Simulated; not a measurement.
**SiNH$_{6}$F: geometry relaxation (part 2 of 2)**

SiNH$_{6}$F; RKS PBE0-D4/def2-SVP. The input holds or restrains some coordinates. It belongs to a series of runs on one base structure; here: pulled along the bonds that form and break, towards end B.

Geometry of the input (Å):
```
Si 0.0000  0.0000  0.0000
N  0.0000  0.0000  2.1700
H  -0.8770  -0.2713  2.7000
H  0.8770  0.2713  2.7000
H  1.3768  0.0000  -0.4862
H  -0.6877  1.1914  -0.4862
H  -0.6877  -1.1914  -0.4862
F  0.9864  -1.4980  0.5960
H  0.6732  -1.0222  1.6919
```

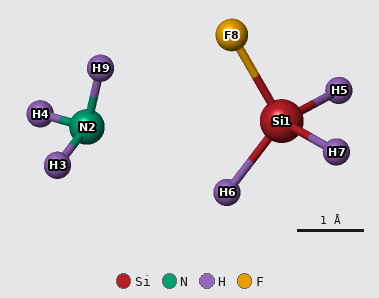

**Figure 1.** The geometry at step 9 of the log (ball-and-stick view, seen at a tilt; atoms are numbered from 1 in the order of the input).

Trajectory as extended XYZ, continued
```
9
Properties=species:S:1:pos:R:3:forces:R:3 step=2 energy=-12166.91043
Si    0.0494   -0.0681   -0.1746    0.7270  -0.9126   1.4951
N     0.0243   -0.0414    2.3140    2.2451  -2.8451  -4.3521
H    -0.8732   -0.2686    2.7357    0.6484   0.2036   0.7237
H     0.8761    0.2921    2.7428   -0.7054   1.1081   1.2290
H     1.4167    0.0319   -0.5230    1.3532   1.7552  -1.3801
H    -0.6915    1.1958   -0.4822   -0.1890   0.2013   0.5971
H    -0.7270   -1.2117   -0.5133   -1.8385  -0.3595  -0.9687
F     0.9893   -1.5082    0.4544    0.0995  -0.5559   1.5950
H     0.5970   -0.9419    1.8456   -2.3403   1.4050   1.0609
9
Properties=species:S:1:pos:R:3:forces:R:3 step=3 energy=-12166.93473
Si    0.0979   -0.1387   -0.3138   -0.0342  -0.0293   1.5268
N     0.0484   -0.0756    2.4127    0.7958  -0.9964  -3.4229
H    -0.8718   -0.2675    2.7617    0.1298   0.3078   1.0775
H     0.8772    0.3218    2.7825   -0.1308   1.5883   1.7421
H     1.4546    0.0653   -0.5567    1.8940   1.9839  -1.6860
H    -0.6875    1.1866   -0.4668    0.2496  -0.5044   0.5515
H    -0.7674   -1.2269   -0.5381   -2.1380  -0.6161  -1.2464
F     0.9864   -1.5032    0.3022    0.0807  -0.7252   1.6458
H     0.5231   -0.8821    2.0155   -0.8468  -1.0087  -0.1885
9
Properties=species:S:1:pos:R:3:forces:R:3 step=4 energy=-12167.59642
Si    0.1554   -0.2174   -0.4313   -0.2933   0.3847   1.0994
N     0.0547   -0.0903    2.5081    1.8560  -1.0205  -2.4950
H    -0.8846   -0.2283    2.8347    0.1206   0.4964   0.9421
H     0.8652    0.4127    2.8713   -1.2856   0.5025   0.7980
H     1.5313    0.1798   -0.6941    0.4663   1.1429  -1.4096
H    -0.6539    1.1232   -0.4305    0.4493  -0.7047   0.4672
H    -0.8749   -1.2372   -0.6463   -0.9674   0.1037  -1.1892
F     0.9766   -1.5075    0.2154    0.3342  -0.8364   1.6262
H     0.4912   -0.9551    2.1720   -0.6800  -0.0688   0.1608
9
Properties=species:S:1:pos:R:3:forces:R:3 step=5 energy=-12168.11024
Si    0.1924   -0.2702   -0.4520   -0.3263   0.6543   0.2305
N     0.0973   -0.0842    2.5359   -4.2423  -4.8496  -4.0805
H    -0.8580   -0.1773    2.8997    1.0282   0.4981   0.3039
H     0.7721    0.4173    2.9031    3.7199   3.6821   3.0560
H     1.5395    0.2698   -0.8668   -0.4312   0.1216  -0.9618
H    -0.6048    1.0470   -0.3721    0.3220  -0.4690   0.6476
H    -0.9374   -1.2096   -0.8006    0.1078   0.3526  -0.9196
F     0.9700   -1.5064    0.2726    0.3377  -0.6216   1.4036
H     0.4899   -1.0067    2.2796   -0.5157   0.6314   0.3203
9
Properties=species:S:1:pos:R:3:forces:R:3 step=6 energy=-12168.91626
Si    0.2168   -0.3009   -0.4665   -0.3698   0.6420  -0.4416
N     0.0797   -0.1015    2.5398    0.4414  -1.7194  -1.6421
H    -0.8441   -0.1645    2.9427    0.1472   0.3670   0.5313
H     0.7807    0.4839    2.9611   -0.2112   0.2542   0.5879
H     1.5057    0.2965   -1.0573   -0.7652  -0.4530  -0.4319
H    -0.5672    0.9940   -0.2788    0.2878  -0.3976   0.6893
H    -0.9325   -1.1769   -0.9833    0.6895   0.4164  -0.5131
F     0.9573   -1.4913    0.3592    0.2024  -0.2562   0.8759
H     0.4645   -1.0593    2.3826   -0.4221   1.1467   0.3442
9
Properties=species:S:1:pos:R:3:forces:R:3 step=7 energy=-12169.37740
Si    0.2213   -0.3095   -0.4761   -0.3671   0.6384  -1.0719
N     0.0763   -0.0951    2.5255    0.2760  -1.0647  -0.6953
H    -0.8224   -0.1471    2.9921    0.0863   0.1641   0.2930
H     0.7357    0.5013    3.0137   -0.1334  -0.0612   0.2580
H     1.4423    0.2372   -1.2316   -0.7086  -0.3752  -0.0368
H    -0.5297    0.9538   -0.1226    0.2679  -0.4102   0.4379
H    -0.8612   -1.1511   -1.1628    0.6228   0.4280  -0.0968
F     0.9353   -1.4514    0.4182    0.2715  -0.3912   0.6511
H     0.4632   -1.0584    2.4429   -0.3156   1.0720   0.2608
9
Properties=species:S:1:pos:R:3:forces:R:3 step=8 energy=-12169.61707
Si    0.2362   -0.3274   -0.5031   -0.4197   0.6833  -0.9156
N     0.0468   -0.0698    2.5025    0.1651  -0.4861   0.4698
H    -0.8065   -0.1204    3.0648    0.1368  -0.0068  -0.0692
H     0.7022    0.5001    3.0472   -0.1202  -0.1944  -0.1305
H     1.3558    0.1853   -1.3755   -0.2285  -0.1369   0.0897
H    -0.4734    0.8752    0.0524    0.2442  -0.3720   0.0316
H    -0.7789   -1.1059   -1.3025    0.2196   0.1289   0.0783
F     0.9400   -1.4282    0.4478    0.2763  -0.4016   0.3112
H     0.4388   -1.0289    2.4657   -0.2738   0.7855   0.1347
9
Properties=species:S:1:pos:R:3:forces:R:3 step=9 energy=-12169.65937
Si    0.2572   -0.3196   -0.5142   -0.1761   0.4806  -0.7969
N     0.0120   -0.0652    2.4962    0.1784  -0.5840   0.4639
H    -0.8637   -0.1794    3.0096    0.0826  -0.0186   0.0016
H     0.6142    0.4964    3.1023   -0.0637  -0.0546  -0.0838
H     1.2717    0.1115   -1.5249   -0.0423  -0.0480  -0.0542
H    -0.2910    0.8850    0.1337   -0.0276   0.0747   0.0133
H    -0.8313   -1.0877   -1.1879   -0.0164  -0.0056   0.0417
F     1.0399   -1.3595    0.4375    0.4050  -0.5351   0.3142
H     0.4521   -1.0017    2.4469   -0.3400   0.6906   0.1002
9
Properties=species:S:1:pos:R:3:forces:R:3 step=10 energy=-12169.71412
Si    0.3098   -0.2911   -0.5119   -0.3066   0.2340  -0.9227
N    -0.0859   -0.0890    2.4957    0.1589  -0.8268   0.4784
H    -0.9036   -0.2854    3.0876    0.3522   0.0675  -0.1595
H     0.5262    0.5198    3.0460   -0.1617  -0.0492  -0.0801
H     1.2110    0.0151   -1.6837   -0.1505  -0.0280   0.2052
H    -0.1138    0.9446    0.1660    0.0844   0.1884  -0.0835
H    -0.8759   -1.0503   -1.0277    0.0584   0.0754   0.1249
F     1.1554   -1.3004    0.4233    0.4730  -0.4067   0.3059
H     0.4375   -0.9835    2.4041   -0.5082   0.7453   0.1314
9
Properties=species:S:1:pos:R:3:forces:R:3 step=11 energy=-12169.77724
Si    0.3325   -0.2759   -0.5020   -0.3610   0.3548  -0.7168
N    -0.1573   -0.1360    2.4900    0.3041  -0.8918   0.3798
H    -0.9184   -0.3748    3.1433    0.4360   0.1588  -0.2504
H     0.4535    0.5341    2.9713   -0.2789  -0.1417  -0.0882
H     1.1531   -0.0497   -1.7519   -0.1743  -0.0972   0.2121
H     0.0446    1.0449    0.1138    0.0574  -0.0587  -0.1159
H    -0.9153   -1.0323   -0.8816    0.2150   0.2018   0.1894
F     1.2422   -1.2356    0.4315    0.4196  -0.3209   0.2284
H     0.4260   -0.9949    2.3847   -0.6178   0.7951   0.1616
9
Properties=species:S:1:pos:R:3:forces:R:3 step=12 energy=-12169.84995
Si    0.3658   -0.2489   -0.4901   -0.5057   0.3322  -0.4713
N    -0.2126   -0.1877    2.4745    0.4162  -0.6817   0.0615
H    -0.9308   -0.4620    3.1507    0.1811   0.0586  -0.1304
H     0.3555    0.5330    2.9262   -0.1343  -0.0786  -0.0416
H     1.0689   -0.1515   -1.8167   -0.0814  -0.0431   0.1339
H     0.1911    1.1237    0.0532    0.0565  -0.0392  -0.0812
H    -0.9332   -0.9701   -0.6923    0.1501   0.1388   0.0956
F     1.3315   -1.1560    0.4377    0.4934  -0.3368   0.2397
H     0.4249   -1.0005    2.3559   -0.5760   0.6498   0.1939
9
Properties=species:S:1:pos:R:3:forces:R:3 step=13 energy=-12169.88879
Si    0.3878   -0.2372   -0.4822   -0.4844   0.3916  -0.3783
N    -0.2424   -0.2081    2.4678    0.5243  -0.4811  -0.1332
H    -0.9433   -0.6076    3.0919    0.0535  -0.0053  -0.0568
H     0.2022    0.5533    2.9823   -0.0356  -0.0636  -0.0382
H     0.9702   -0.2665   -1.8616   -0.0259  -0.0122   0.0267
H     0.3570    1.1726   -0.0174    0.0260   0.0083  -0.0157
H    -0.9577   -0.8711   -0.5203    0.0163   0.0254   0.0300
F     1.3947   -1.1288    0.4135    0.5006  -0.3888   0.3272
H     0.4925   -0.9267    2.3253   -0.5747   0.5259   0.2383
9
Properties=species:S:1:pos:R:3:forces:R:3 step=14 energy=-12169.85815 accepted=F
Si    0.3946   -0.2177   -0.4896   -0.5650   0.4386  -0.3256
N    -0.2241   -0.2321    2.4624    0.6659  -0.2509   0.6004
H    -0.9714   -0.7496    2.9610    0.6401   0.3204  -0.3397
H     0.0552    0.5555    3.0839   -0.2396  -0.7484  -0.5206
H     0.8881   -0.3958   -1.9060   -0.0969   0.0409   0.2376
H     0.4967    1.2320   -0.1239   -0.0419  -0.2076  -0.0762
H    -0.9982   -0.7611   -0.3883    0.2130   0.1019  -0.0617
F     1.4069   -1.0891    0.4197    0.5395  -0.4302   0.2279
H     0.6133   -0.8622    2.3801   -1.1152   0.7353   0.2578
9
Properties=species:S:1:pos:R:3:forces:R:3 step=15 energy=-12169.89643
Si    0.3959   -0.2265   -0.4822   -0.5253   0.4160  -0.3848
N    -0.2412   -0.2126    2.4662    0.4677  -0.3952  -0.0430
H    -0.9642   -0.6585    3.0339    0.1041   0.0405  -0.0931
H     0.1591    0.5318    3.0414   -0.0544  -0.1114  -0.0821
H     0.9232   -0.3309   -1.8836   -0.0364  -0.0059   0.0853
H     0.4172    1.2073   -0.0822    0.0003  -0.0581  -0.0128
H    -0.9652   -0.8320   -0.4403    0.0711   0.0424   0.0046
F     1.4227   -1.0899    0.4183    0.5117  -0.3980   0.3084
H     0.5134   -0.9089    2.3277   -0.5389   0.4697   0.2175
9
Properties=species:S:1:pos:R:3:forces:R:3 step=16 energy=-12169.89823
Si    0.3973   -0.2227   -0.4833   -0.5360   0.3918  -0.3387
N    -0.2373   -0.2145    2.4653    0.5371  -0.4053  -0.1022
H    -0.9627   -0.6881    3.0038    0.0515   0.0142  -0.0479
H     0.1261    0.5298    3.0619   -0.0332  -0.0574  -0.0455
H     0.9059   -0.3564   -1.8869   -0.0188   0.0055   0.0517
H     0.4416    1.2147   -0.1012    0.0040  -0.0390  -0.0076
H    -0.9709   -0.8059   -0.4176    0.0468   0.0290  -0.0073
F     1.4215   -1.0878    0.4178    0.5281  -0.4054   0.3033
H     0.5395   -0.8894    2.3395   -0.5795   0.4665   0.1941
```

Summary

- outcome: converged under the restraints of the input
- total energy: −12169.8983 eV
- mean-field energy: −12169.8053 eV
- largest force (length of the vector) at the end, held atoms and coordinates included: 0.769 eV/Å
- hardware: 1 thread of Arm Neoverse V2, 24 GiB of memory available, shared host
- wall time: 37 s
- peak memory: 0.13 GiB
